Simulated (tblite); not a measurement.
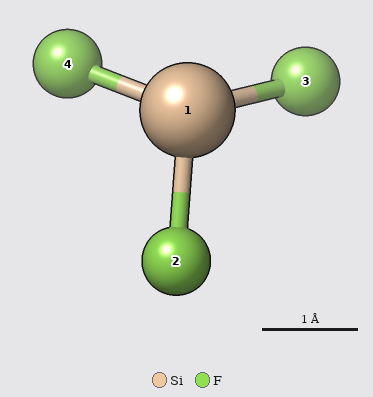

The structure (ball-and-stick view, seen at a tilt; atoms are numbered from 1 in the order of the input).

## SiF₃: frequency calculation

- system: SiF₃, multiplicity 2, SMILES F[Si](F)F
- method: GFN2-xTB harmonic vibrations, gas phase (tblite 0.8.0)

### The input
```
{"job": {"kind": "ir", "xc": "GFN2-xTB", "basis": "xTB"}, "charge": 0, "multiplicity": 2}
Si    -0.786695     0.047575     0.031686
F     -1.567196    -0.868751    -1.008281
F     -1.355419     1.510894    -0.224549
F     -1.380311    -0.366498     1.448224
```

The first line tells a small driver script what to run in tblite; the rest is the geometry in Å.

Run on 1 CPU thread, shared host.

Launch command:
```bash
OMP_NUM_THREADS=1 python <driver script> task.json out
```

### Log
```
mode    cm-1     km/mol
  1     207.9     20.67
  2     208.0     20.68
  3     304.2     84.31
  4     814.2     61.99
  5     903.1    279.29
  6     903.2    279.35
ZPE 19.981  H(298)-E 34.341  G(298)-E -51.974 kJ/mol  S 289.50 J/(mol K)
```

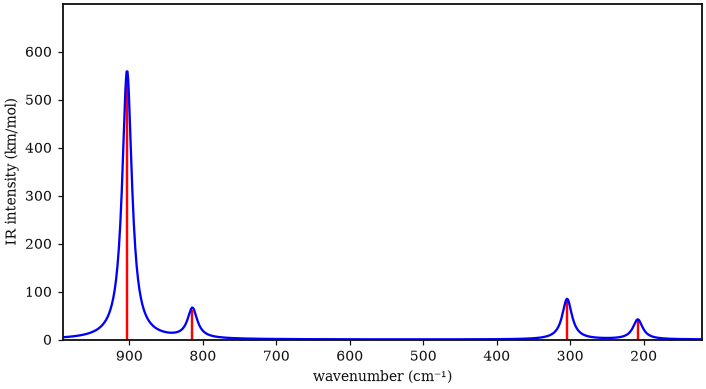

Harmonic infrared spectrum, unscaled: sticks (degenerate modes added up, dark ones marked on the axis) with a Lorentzian envelope of 16 cm⁻¹ full width, scaled to the tallest stick. 6 modes from 208 to 903 cm⁻¹, none imaginary. The strongest line is at 903 cm⁻¹ (559 km/mol). All modes, in cm⁻¹ (km/mol): 208 (21), 208 (21), 304 (84), 814 (62), 903 (279), 903 (279).

### Results in brief

```csv
quantity,value
outcome,converged
total energy,−436.1743 eV
zero-point energy,4.7760 kcal/mol
peak memory,0.36 GiB
```

Cost: the GFN2-xTB harmonic vibrations run behind this (4 atoms in its input) took 0.13 s of wall time on one thread of Arm Neoverse N1. The machine was shared with other jobs.
